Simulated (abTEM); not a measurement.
# Electron beams through SnS along [110]

SnS in the cubic space group Fm3̄m; a = 5.782 Å. A parallel beam of 300 keV electrons enters along [110]; the intensities behind ever thicker crystals come from a multislice simulation (abTEM), averaged over 3 snapshots of vibrating atoms. Each diffracted beam stands for itself alone; its equivalents by symmetry are as strong.

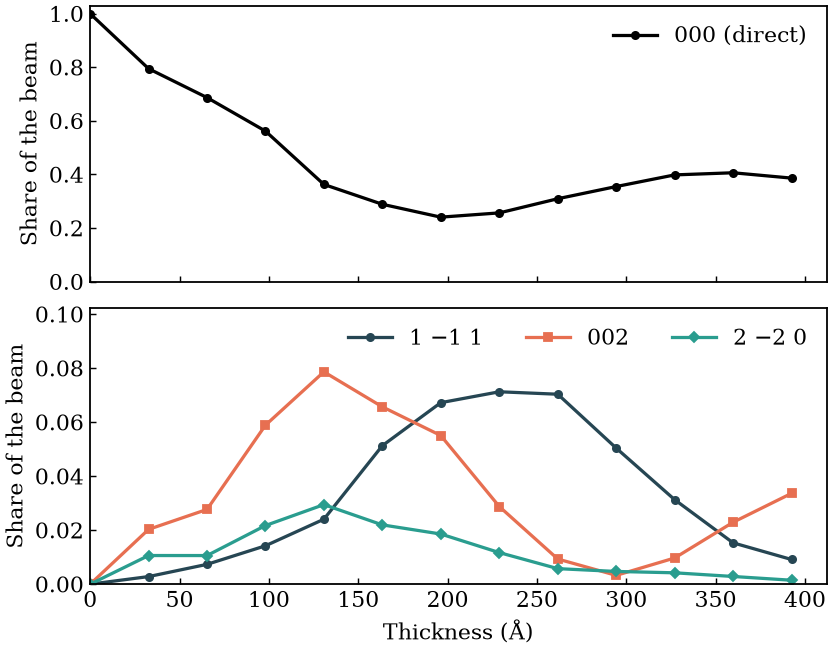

The direct beam falls to 24 % near 196 Å and is back at 41 % near 360 Å. Electrons scatter so strongly that those in the diffracted beams are scattered back again; in thick crystals intensity swings to and fro between the beams. The strongest diffracted beam, 002, reaches 7.9 % at 131 Å. The potential includes the change by bonding. With free atoms instead, the largest difference among the thicknesses shown is on 000 at 294 Å: 40.1 instead of 35.5 %. The structure is taken as given: this run doesn't tell whether it is the form that the compound takes at room conditions.

The run (abTEM, diffraction pattern, SnS) took 66 s on 1 thread of Intel Xeon Platinum 8375C at 2.90GHz (Ice Lake), shared host.
